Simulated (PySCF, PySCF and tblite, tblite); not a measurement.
# C₇H₈FN: telling isomers apart by computed NMR, part 2 of 4

PySCF and tblite. Atoms count from 0. The steps go on from the part before.

## 8. Shieldings, isomer B, conformer 1: WP04/pcSseg-1 in acetonitrile

Job settings and geometry (Å):

```
{"job": {"xc": "WP04", "basis": "pcSseg-1", "solvent": "acetonitrile", "kind": "nmr", "pop": false}, "charge": 0, "multiplicity": 1}
N     -2.038687     2.229509     1.046697
C     -1.129590     1.766194     0.530714
C      0.048271     1.223964    -0.083560
C      0.873588     0.166379     0.688569
C     -0.190199    -0.882745     1.020075
C     -0.869929    -0.977934    -0.362931
F     -2.208703    -0.679027    -0.310374
C     -0.058520     0.076342    -1.117930
C      1.366059    -0.310264    -0.687575
H      0.664023     2.046539    -0.454487
H      1.555045     0.455178     1.482782
H     -0.899621    -0.539050     1.772233
H      0.240574    -1.829636     1.340898
H     -0.805401    -1.970136    -0.822433
H     -0.334546     0.268789    -2.149867
H      2.133966     0.325091    -1.121230
H      1.646673    -1.357163    -0.781492
```

The program printed:

```text
coarse grid: 14712 points
cycle   1  E = -435.4479597318  dE =  1.312e+00  |g| = 9.541e-01  |ddm| = 3.921e+00
cycle   2  E = -435.1614988097  dE =  2.865e-01  |g| = 1.544e+00  |ddm| = 1.887e+00
cycle   3  E = -435.5813554674  dE = -4.199e-01  |g| = 3.756e-01  |ddm| = 1.331e+00
cycle   4  E = -435.6118396962  dE = -3.048e-02  |g| = 8.602e-02  |ddm| = 2.948e-01
cycle   5  E = -435.6130918580  dE = -1.252e-03  |g| = 2.576e-02  |ddm| = 7.487e-02
cycle   6  E = -435.6132143637  dE = -1.225e-04  |g| = 7.919e-03  |ddm| = 2.458e-02
cycle   7  E = -435.6132265277  dE = -1.216e-05  |g| = 1.979e-03  |ddm| = 7.757e-03
cycle   8  E = -435.6132273818  dE = -8.541e-07  |g| = 4.230e-04  |ddm| = 1.957e-03
final grid: 144032 points
cycle   9  E = -435.7051656903  dE = -1.064e-04  |g| = 9.422e-03  |ddm| = 7.170e-02
cycle  10  E = -435.7051410240  dE =  2.467e-05  |g| = 1.459e-02  |ddm| = 1.990e-02
cycle  11  E = -435.7051857895  dE = -4.477e-05  |g| = 1.942e-03  |ddm| = 1.198e-02
cycle  12  E = -435.7051863296  dE = -5.401e-07  |g| = 9.849e-04  |ddm| = 1.945e-03
cycle  13  E = -435.7051865175  dE = -1.879e-07  |g| = 2.923e-04  |ddm| = 7.487e-04
cycle  14  E = -435.7051865337  dE = -1.622e-08  |g| = 6.275e-05  |ddm| = 2.324e-04
cycle  15  E = -435.7051865344  dE = -6.866e-10  |g| = 1.473e-05  |ddm| = 5.759e-05
converged SCF energy = -435.7051865344

GIAO shielding tensors (ppm)
atom      isotropic    diamagn.    paramagn.     s11        s22        s33       span
  0 N      -16.386     343.671    -360.057   -174.584   -169.903    295.328    469.913
  1 C       50.530     260.646    -210.116    -72.249    -67.963    291.803    364.052
  2 C      141.110     254.736    -113.626    126.512    137.634    159.185     32.672
  3 C      126.105     249.252    -123.148    110.225    125.660    142.429     32.204
  4 C      135.247     251.594    -116.346    121.929    135.232    148.582     26.652
  5 C       74.050     246.557    -172.507     34.840     56.390    130.919     96.079
  6 F      382.129     477.396     -95.267    364.941    375.574    405.872     40.931
  7 C      119.912     249.716    -129.804    105.544    120.723    133.469     27.925
  8 C      137.659     253.440    -115.781    128.311    139.980    144.686     16.375
  9 H       29.067      29.791      -0.725     23.582     29.375     34.244     10.662
 10 H       29.165      31.051      -1.886     25.163     26.116     36.215     11.052
 11 H       29.680      31.268      -1.588     26.528     28.092     34.421      7.892
 12 H       29.523      29.841      -0.317     26.146     26.813     35.611      9.465
 13 H       26.522      29.684      -3.162     22.515     27.315     29.735      7.219
 14 H       28.905      30.981      -2.076     25.249     26.222     35.245      9.997
 15 H       30.188      30.790      -0.602     26.230     28.062     36.273     10.043
 16 H       30.908      31.327      -0.419     26.117     28.605     38.001     11.884
```

Wall time 22 s (1 thread of Intel Xeon 6985P-C at 2.30GHz, shared host).

In short: HOMO -10.01 eV, LUMO -1.69 eV; dipole 7.53 D.

## 9. Single-point energy, isomer B, conformer 1: PBE0/def2-SVP in acetonitrile

Changed since step 8:

```diff
@@ -1,2 +1,2 @@
-{"job": {"xc": "WP04", "basis": "pcSseg-1", "solvent": "acetonitrile", "kind": "nmr", "pop": false}, "charge": 0, "multiplicity": 1}
+{"job": {"xc": "PBE0", "basis": "def2-SVP", "solvent": "acetonitrile", "kind": "sp"}, "charge": 0, "multiplicity": 1}
 N     -2.038687     2.229509     1.046697
```

The program printed:

```text
coarse grid: 14712 points
cycle   1  E = -425.1916104586  dE =  1.459e+00  |g| = 5.838e-01  |ddm| = 4.767e+00
cycle   2  E = -425.0905316717  dE =  1.011e-01  |g| = 9.250e-01  |ddm| = 1.616e+00
cycle   3  E = -425.2540850177  dE = -1.636e-01  |g| = 1.663e-01  |ddm| = 1.012e+00
cycle   4  E = -425.2598446200  dE = -5.760e-03  |g| = 4.908e-02  |ddm| = 2.048e-01
cycle   5  E = -425.2602998994  dE = -4.553e-04  |g| = 1.104e-02  |ddm| = 5.368e-02
cycle   6  E = -425.2603248408  dE = -2.494e-05  |g| = 3.472e-03  |ddm| = 1.889e-02
cycle   7  E = -425.2603273403  dE = -2.500e-06  |g| = 7.038e-04  |ddm| = 6.059e-03
final grid: 144032 points
cycle   8  E = -425.3219104124  dE = -5.301e-05  |g| = 8.821e-03  |ddm| = 9.313e-02
cycle   9  E = -425.3218964469  dE =  1.397e-05  |g| = 1.210e-02  |ddm| = 3.154e-02
cycle  10  E = -425.3219294250  dE = -3.298e-05  |g| = 1.078e-03  |ddm| = 1.863e-02
cycle  11  E = -425.3219296086  dE = -1.836e-07  |g| = 4.959e-04  |ddm| = 1.649e-03
cycle  12  E = -425.3219296543  dE = -4.568e-08  |g| = 1.770e-04  |ddm| = 5.123e-04
cycle  13  E = -425.3219296608  dE = -6.528e-09  |g| = 4.093e-05  |ddm| = 2.282e-04
cycle  14  E = -425.3219296611  dE = -3.184e-10  |g| = 8.273e-06  |ddm| = 6.990e-05
converged SCF energy = -425.3219296611
```

It took 8.7 s on 1 thread of Intel Xeon 6985P-C at 2.30GHz, shared host.

Key values: HOMO -8.73 eV, LUMO 0.73 eV; dipole 6.96 D.

## 10. Couplings, isomer B, conformer 1: B3LYP/pcJ-1+6-31G*

Changed since step 9:

```diff
@@ -1,2 +1,2 @@
-{"job": {"xc": "PBE0", "basis": "def2-SVP", "solvent": "acetonitrile", "kind": "sp"}, "charge": 0, "multiplicity": 1}
+{"job": {"xc": "B3LYP", "basis": {"default": "6-31G*", "H": "pcJ-1", "F": "pcJ-1"}, "nuclei": ["H", "F", "P", "Si", "B"], "kind": "j"}, "charge": 0, "multiplicity": 1}
 N     -2.038687     2.229509     1.046697
```

The program printed:

```text
coarse grid: 14712 points
cycle   1  E = -426.0598386736  dE =  1.474e+00  |g| = 6.614e-01  |ddm| = 3.945e+00
cycle   2  E = -425.8648357498  dE =  1.950e-01  |g| = 1.195e+00  |ddm| = 1.731e+00
cycle   3  E = -426.1376177127  dE = -2.728e-01  |g| = 2.558e-01  |ddm| = 1.237e+00
cycle   4  E = -426.1514406542  dE = -1.382e-02  |g| = 7.049e-02  |ddm| = 2.630e-01
cycle   5  E = -426.1523605326  dE = -9.199e-04  |g| = 1.812e-02  |ddm| = 7.626e-02
cycle   6  E = -426.1524203837  dE = -5.985e-05  |g| = 5.850e-03  |ddm| = 1.971e-02
cycle   7  E = -426.1524270189  dE = -6.635e-06  |g| = 1.234e-03  |ddm| = 6.237e-03
final grid: 144032 points
cycle   8  E = -426.1018639566  dE = -8.734e-05  |g| = 8.877e-03  |ddm| = 4.196e-02
cycle   9  E = -426.1018416250  dE =  2.233e-05  |g| = 1.373e-02  |ddm| = 2.055e-02
cycle  10  E = -426.1018812903  dE = -3.967e-05  |g| = 1.893e-03  |ddm| = 1.306e-02
cycle  11  E = -426.1018818805  dE = -5.902e-07  |g| = 8.799e-04  |ddm| = 2.331e-03
cycle  12  E = -426.1018820366  dE = -1.561e-07  |g| = 2.411e-04  |ddm| = 8.207e-04
cycle  13  E = -426.1018820474  dE = -1.081e-08  |g| = 4.996e-05  |ddm| = 2.297e-04
cycle  14  E = -426.1018820478  dE = -4.428e-10  |g| = 1.145e-05  |ddm| = 5.396e-05
converged SCF energy = -426.1018820478

Indirect spin-spin couplings (Hz)
  i      j    bonds     total        FC       PSO       DSO        SD
  6 F    9 H    4     -0.868    -0.600     1.235    -1.350    -0.153
  6 F   10 H    4      0.659     0.994     1.212    -1.499    -0.048
  6 F   11 H    3     27.084    26.509     0.394     0.827    -0.646
  6 F   12 H    3     10.626    10.788     1.246    -1.267    -0.141
  6 F   13 H    2     62.714    59.281     7.781    -0.667    -3.682
  6 F   14 H    3      2.418     0.902     1.651    -0.136     0.002
  6 F   15 H    4      2.574     3.007     0.970    -1.560     0.157
  6 F   16 H    4     -2.377    -1.352     0.079    -1.190     0.086
  9 H   10 H    3      3.356     3.381     0.319    -0.344         -
  9 H   11 H    4     -0.448     0.056     1.121    -1.626         -
  9 H   12 H    4      1.325     1.908     1.440    -2.023         -
  9 H   13 H    4      0.522     1.112     1.421    -2.011         -
  9 H   14 H    3      2.981     2.986     0.256    -0.262         -
  9 H   15 H    4      0.386    -0.169    -1.109     1.664         -
  9 H   16 H    4     -0.211     0.380     1.356    -1.948         -
 10 H   11 H    3      1.469     1.595     0.318    -0.445         -
 10 H   12 H    3      1.663     1.795     0.354    -0.486         -
 10 H   14 H    4      5.615     6.295     1.645    -2.325         -
 10 H   15 H    3      3.447     3.562     0.399    -0.514         -
 10 H   16 H    3     -0.473    -0.056     0.896    -1.313         -
 11 H   12 H    2    -13.615   -13.342     1.592    -1.865         -
 11 H   13 H    3      1.615     2.236     1.262    -1.883         -
 11 H   14 H    4     -0.345     0.251     1.372    -1.967         -
 11 H   15 H    4      3.244     3.842     1.427    -2.025         -
 11 H   16 H    4     -0.373     0.157     1.188    -1.718         -
 12 H   13 H    3      8.458     8.236    -0.448     0.671         -
 12 H   14 H    4     -0.704    -0.101     1.351    -1.954         -
 12 H   16 H    4      0.198    -0.200    -0.907     1.305         -
 13 H   14 H    3      1.743     1.851     0.244    -0.352         -
 13 H   15 H    4     -0.646    -0.187     1.005    -1.463         -
 13 H   16 H    4      0.291    -0.211    -1.107     1.608         -
 14 H   15 H    3      3.439     3.547     0.368    -0.476         -
 14 H   16 H    3     -0.417    -0.017     0.871    -1.271         -
 15 H   16 H    2     -8.991    -8.621     1.842    -2.212         -
```

It took 30 s on 1 thread of Intel Xeon 6985P-C at 2.30GHz, shared host.

This run: HOMO -8.35 eV, LUMO 0.67 eV; dipole 5.43 D.

## 11. The ensemble, isomer B: properties at WP04/pcSseg-1 in acetonitrile

Job settings and geometry (Å):

```
{"job": {"study": "conf", "smiles": "N#C[C@H]1[C@@H]2C[C@H]1[C@H](F)C2", "search": {"seed": 5464, "n_embed": 45, "ff_keep": 10, "window": 2.5, "nmax": 2, "temps": [250, 298.15, 350], "t_ref": 298.15, "order": 0.001}, "level": {"nmr": {"xc": "WP04", "basis": "pcSseg-1", "solvent": "acetonitrile"}, "sp": {"xc": "PBE0", "basis": "def2-SVP", "solvent": "acetonitrile"}, "j": {"xc": "B3LYP", "basis": {"default": "6-31G*", "H": "pcJ-1", "F": "pcJ-1"}, "nuclei": ["H", "F", "P", "Si", "B"]}}, "kind": "conf"}, "charge": 0, "multiplicity": 1}
N     -2.038687     2.229509     1.046697
C     -1.129590     1.766194     0.530714
C      0.048271     1.223964    -0.083560
C      0.873588     0.166379     0.688569
C     -0.190199    -0.882745     1.020075
C     -0.869929    -0.977934    -0.362931
F     -2.208703    -0.679027    -0.310374
C     -0.058520     0.076342    -1.117930
C      1.366059    -0.310264    -0.687575
H      0.664023     2.046539    -0.454487
H      1.555045     0.455178     1.482782
H     -0.899621    -0.539050     1.772233
H      0.240574    -1.829636     1.340898
H     -0.805401    -1.970136    -0.822433
H     -0.334546     0.268789    -2.149867
H      2.133966     0.325091    -1.121230
H      1.646673    -1.357163    -0.781492
```

The program printed:

```text
conformer  sym    E(xTB)   E(DFT)   G(298.15 K)  weight  dipole/D
    1     C1      0.000    0.000    0.000   1.0000    6.964

mean shielding (ppm) by class
class atoms           250 K   298.15 K      350 K
  0 N  0            -16.386    -16.386    -16.386
  1 C  1              50.53      50.53      50.53
  2 C  2             141.11     141.11     141.11
  3 C  3            126.105    126.105    126.105
  4 C  4            135.247    135.247    135.247
  5 C  5              74.05      74.05      74.05
  6 F  6            382.129    382.129    382.129
  7 C  7            119.912    119.912    119.912
  8 C  8            137.659    137.659    137.659
  9 H  9             29.067     29.067     29.067
 10 H  10            29.165     29.165     29.165
 11 H  11             29.68      29.68      29.68
 12 H  12            29.523     29.523     29.523
 13 H  13            26.522     26.522     26.522
 14 H  14            28.905     28.905     28.905
 15 H  15            30.189     30.189     30.189
 16 H  16            30.908     30.908     30.908
```

The search (ETKDG and KDG, MMFF94s, GFN2-xTB) embedded 45 structures, kept 1 distinct ones after the force field and 1 after xTB; 1 was carried on (window 2.5 kcal/mol at the search's own energies). Energies: PBE0/def2-SVP in acetonitrile with D3(BJ).

The conformers at 298 K:

| no. | group | mirror pair | ΔE xTB | ΔE DFT | ΔG | weight (%) | μ (D) | A, B, C (GHz) |
| --- | --- | --- | --- | --- | --- | --- | --- | --- |
| 1 | C1 | no | 0.00 | 0.00 | 0.00 | 100.0 | 6.96 | 2.49, 1.80, 1.39 |

Energies in kcal/mol. ΔG holds xTB vibrations and rotation, symmetry numbers and mirror pairs.

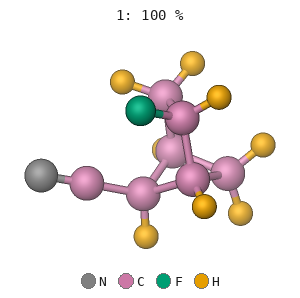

The one conformer.

Shifts against references run at the same level (1H TMS 31.98, 13C TMS 175.9 ppm of shielding), by class of atoms, at 298 K:

| atoms | environment | average |
| --- | --- | --- |
| C1 | nitrile carbon | 125.4 |
| C5 | sp3 CH bonded to F | 101.9 |
| C7 | sp3 CH in a ring | 56.0 |
| C3 | sp3 CH in a ring | 49.8 |
| C4 | sp3 CH2 in a ring | 40.7 |
| C8 | sp3 CH2 in a ring | 38.3 |
| C2 | sp3 CH α to a nitrile | 34.8 |
| H13 | hydrogen on an sp3 CH bonded to F | 5.46 |
| H14 | hydrogen on an sp3 CH in a ring | 3.07 |
| H9 | hydrogen on an sp3 CH α to a nitrile | 2.91 |
| H10 | hydrogen on an sp3 CH in a ring | 2.81 |
| H12 | hydrogen on an sp3 CH2 in a ring | 2.45 |
| H11 | hydrogen on an sp3 CH2 in a ring | 2.30 |
| H15 | hydrogen on an sp3 CH2 in a ring | 1.79 |
| H16 | hydrogen on an sp3 CH2 in a ring | 1.07 |
| N0 | nitrile nitrogen | -16.4 (σ) |
| F6 | fluorine on an sp3 carbon | 382.1 (σ) |

Couplings (Hz, B3LYP/pcJ-1+6-31G*; one pair named for each class, the eight largest averages at most for each number of bonds), from conformers that hold 100 % of the weight:

| pair | bonds | average |
| --- | --- | --- |
| F6–H13 | 2 | 62.7 |
| H11–H12 | 2 | -13.6 |
| H15–H16 | 2 | -9.0 |
| F6–H11 | 3 | 27.1 |
| F6–H12 | 3 | 10.6 |
| H12–H13 | 3 | 8.5 |
| H10–H15 | 3 | 3.5 |
| H14–H15 | 3 | 3.4 |
| H9–H10 | 3 | 3.4 |
| H9–H14 | 3 | 3.0 |
| F6–H14 | 3 | 2.4 |
| H10–H14 | 4 | 5.6 |
| H11–H15 | 4 | 3.2 |
| F6–H15 | 4 | 2.6 |
| F6–H16 | 4 | -2.4 |
| H9–H12 | 4 | 1.3 |
| F6–H9 | 4 | -0.9 |
| H12–H14 | 4 | -0.7 |
| F6–H10 | 4 | 0.7 |

Effective distances for nuclear Overhauser effects, ⟨r⁻⁶⟩^(−1/6) as a mean over all pairs of two classes, so longer than the nearest pair where a class holds remote atoms (Å): H11···H12 1.78; H15···H16 1.78; H9···H15 2.36; H12···H13 2.41; H13···H16 2.53; H12···H16 2.59; H10···H12 2.64; H9···H14 2.65.

## 12. GFN2-xTB relaxation, isomer C, conformer 1

Job settings and geometry (Å):

```
{"job": {"xc": "GFN2-xTB", "basis": "xTB", "kind": "relax"}, "charge": 0, "multiplicity": 1}
N      2.198600     2.756800     0.394000
C      1.414800     1.902200     0.483700
C      0.468800     0.812900     0.613800
C      0.847500    -0.568000    -0.006300
C     -0.353300    -1.477500     0.319300
C     -1.480000    -0.500900    -0.051400
F     -2.167600    -0.150200     1.058200
C     -0.636600     0.701100    -0.494200
C      0.480900     0.053200    -1.375600
H      0.073200     0.762900     1.643100
H      1.851500    -0.968100     0.146500
H     -0.388400    -1.786600     1.362800
H     -0.363500    -2.360500    -0.320600
H     -2.158000    -0.881300    -0.811900
H     -1.150600     1.602900    -0.850800
H      1.205200     0.743100    -1.805000
H      0.150200    -0.630000    -2.159000
```

The program printed:

```text
step      E/eV     max force
  0    -725.63233    2.403
  1    -725.63228    6.583
  2    -725.76512    1.040
  3    -725.79433    0.796
  4    -725.81602    0.283
  5    -725.82511    0.179
  6    -725.82814    0.137
  7    -725.83000    0.111
  8    -725.83141    0.087
  9    -725.83264    0.078
 10    -725.83335    0.052
 11    -725.83375    0.053
 12    -725.83410    0.054
 13    -725.83448    0.047
 14    -725.83481    0.042
 15    -725.83503    0.035
 16    -725.83503    0.035
 17    -725.83512    0.031
 18    -725.83528    0.033
 19    -725.83529    0.101
 20    -725.83536    0.026
 21    -725.83547    0.055
 22    -725.83558    0.085
 23    -725.83568    0.063
 24    -725.83578    0.028
 25    -725.83589    0.044
 26    -725.83600    0.068
 27    -725.83610    0.057
 28    -725.83617    0.022
 29    -725.83622    0.034
 30    -725.83627    0.041
 31    -725.83631    0.025
 32    -725.83632    0.008
 33    -725.83633    0.008
 34    -725.83633    0.010
 35    -725.83633    0.006
 36    -725.83634    0.003
```

The energy fell by 0.204 eV, and the atoms moved 0.05 Å (root mean square).

## 13. Shieldings, isomer C, conformer 1: WP04/pcSseg-1 in acetonitrile

Job settings and geometry (Å):

```
{"job": {"xc": "WP04", "basis": "pcSseg-1", "solvent": "acetonitrile", "kind": "nmr", "pop": false}, "charge": 0, "multiplicity": 1}
N      2.157848     2.694135     0.385401
C      1.397293     1.845394     0.484530
C      0.447542     0.782054     0.617031
C      0.883498    -0.559520    -0.023080
C     -0.313180    -1.450979     0.310688
C     -1.448147    -0.471525    -0.059034
F     -2.232877    -0.170865     1.031797
C     -0.614668     0.728923    -0.509027
C      0.454821     0.041563    -1.371519
H      0.073902     0.749282     1.643334
H      1.876995    -0.965298     0.140247
H     -0.363218    -1.720629     1.364989
H     -0.334689    -2.359716    -0.288203
H     -2.131824    -0.841174    -0.829047
H     -1.149407     1.617847    -0.828104
H      1.178894     0.739842    -1.783323
H      0.110218    -0.647305    -2.140276
```

The program printed:

```text
coarse grid: 14712 points
cycle   1  E = -435.4479260367  dE =  1.313e+00  |g| = 9.551e-01  |ddm| = 3.894e+00
cycle   2  E = -435.1580477038  dE =  2.899e-01  |g| = 1.550e+00  |ddm| = 1.943e+00
cycle   3  E = -435.5832999033  dE = -4.253e-01  |g| = 3.660e-01  |ddm| = 1.375e+00
cycle   4  E = -435.6122595188  dE = -2.896e-02  |g| = 8.743e-02  |ddm| = 2.906e-01
cycle   5  E = -435.6135683885  dE = -1.309e-03  |g| = 2.583e-02  |ddm| = 7.721e-02
cycle   6  E = -435.6136915513  dE = -1.232e-04  |g| = 7.964e-03  |ddm| = 2.477e-02
cycle   7  E = -435.6137037301  dE = -1.218e-05  |g| = 2.082e-03  |ddm| = 8.276e-03
cycle   8  E = -435.6137046850  dE = -9.548e-07  |g| = 3.747e-04  |ddm| = 1.961e-03
final grid: 144032 points
cycle   9  E = -435.7058078750  dE = -9.278e-05  |g| = 9.613e-03  |ddm| = 5.450e-02
cycle  10  E = -435.7057798385  dE =  2.804e-05  |g| = 1.530e-02  |ddm| = 2.048e-02
cycle  11  E = -435.7058283170  dE = -4.848e-05  |g| = 2.146e-03  |ddm| = 1.297e-02
cycle  12  E = -435.7058290375  dE = -7.205e-07  |g| = 1.007e-03  |ddm| = 2.094e-03
cycle  13  E = -435.7058292390  dE = -2.015e-07  |g| = 2.598e-04  |ddm| = 7.466e-04
cycle  14  E = -435.7058292514  dE = -1.241e-08  |g| = 6.189e-05  |ddm| = 2.020e-04
cycle  15  E = -435.7058292521  dE = -6.876e-10  |g| = 1.487e-05  |ddm| = 5.910e-05
converged SCF energy = -435.7058292521

GIAO shielding tensors (ppm)
atom      isotropic    diamagn.    paramagn.     s11        s22        s33       span
  0 N      -14.735     343.125    -357.860   -181.381   -167.621    304.796    486.177
  1 C       47.647     260.450    -212.803    -75.798    -70.902    289.641    365.439
  2 C      138.450     252.954    -114.504    130.749    139.196    145.405     14.656
  3 C      126.577     248.288    -121.711    110.662    126.485    142.585     31.924
  4 C      133.870     250.743    -116.873    121.450    133.906    146.254     24.804
  5 C       74.038     246.653    -172.615     35.448     57.077    129.589     94.141
  6 F      381.844     476.899     -95.055    357.130    370.036    418.367     61.237
  7 C      120.469     249.411    -128.942    105.538    118.703    137.166     31.628
  8 C      135.954     253.666    -117.712    124.077    141.279    142.507     18.431
  9 H       29.124      30.152      -1.028     22.921     30.032     34.418     11.497
 10 H       29.230      31.215      -1.986     24.863     27.025     35.801     10.938
 11 H       29.992      29.723       0.269     26.955     27.367     35.655      8.700
 12 H       29.626      29.356       0.270     26.285     26.898     35.696      9.411
 13 H       26.459      29.264      -2.805     22.616     27.212     29.549      6.933
 14 H       28.963      31.393      -2.430     25.000     27.101     34.789      9.789
 15 H       29.590      32.100      -2.509     25.492     29.059     34.221      8.729
 16 H       30.639      31.411      -0.772     26.091     28.298     37.529     11.438
```

It took 22 s on 1 thread of Intel Xeon 6985P-C at 2.30GHz, shared host.

This run: HOMO -9.95 eV, LUMO -1.55 eV; dipole 5.36 D.

## 14. Single-point energy, isomer C, conformer 1: PBE0/def2-SVP in acetonitrile

Changed since step 13:

```diff
@@ -1,2 +1,2 @@
-{"job": {"xc": "WP04", "basis": "pcSseg-1", "solvent": "acetonitrile", "kind": "nmr", "pop": false}, "charge": 0, "multiplicity": 1}
+{"job": {"xc": "PBE0", "basis": "def2-SVP", "solvent": "acetonitrile", "kind": "sp"}, "charge": 0, "multiplicity": 1}
 N      2.157848     2.694135     0.385401
```

The program printed:

```text
coarse grid: 14712 points
cycle   1  E = -425.1902293179  dE =  1.461e+00  |g| = 5.868e-01  |ddm| = 4.845e+00
cycle   2  E = -425.0887431412  dE =  1.015e-01  |g| = 9.272e-01  |ddm| = 1.783e+00
cycle   3  E = -425.2538143400  dE = -1.651e-01  |g| = 1.625e-01  |ddm| = 1.117e+00
cycle   4  E = -425.2592896766  dE = -5.475e-03  |g| = 5.001e-02  |ddm| = 2.085e-01
cycle   5  E = -425.2597686280  dE = -4.790e-04  |g| = 1.089e-02  |ddm| = 5.722e-02
cycle   6  E = -425.2597926668  dE = -2.404e-05  |g| = 3.532e-03  |ddm| = 2.046e-02
cycle   7  E = -425.2597952597  dE = -2.593e-06  |g| = 7.032e-04  |ddm| = 6.893e-03
final grid: 144032 points
cycle   8  E = -425.3212790100  dE = -4.315e-05  |g| = 8.971e-03  |ddm| = 6.520e-02
cycle   9  E = -425.3212635549  dE =  1.546e-05  |g| = 1.249e-02  |ddm| = 3.584e-02
cycle  10  E = -425.3212983907  dE = -3.484e-05  |g| = 1.086e-03  |ddm| = 2.240e-02
cycle  11  E = -425.3212985821  dE = -1.914e-07  |g| = 4.946e-04  |ddm| = 1.702e-03
cycle  12  E = -425.3212986294  dE = -4.727e-08  |g| = 1.594e-04  |ddm| = 4.986e-04
cycle  13  E = -425.3212986347  dE = -5.248e-09  |g| = 3.772e-05  |ddm| = 2.025e-04
cycle  14  E = -425.3212986349  dE = -2.694e-10  |g| = 8.139e-06  |ddm| = 6.559e-05
converged SCF energy = -425.3212986349
```

It took 8.8 s on 1 thread of Intel Xeon 6985P-C at 2.30GHz, shared host.

This run: HOMO -8.68 eV, LUMO 0.89 eV; dipole 5.04 D.

(Part 2 of 4 ends here.)
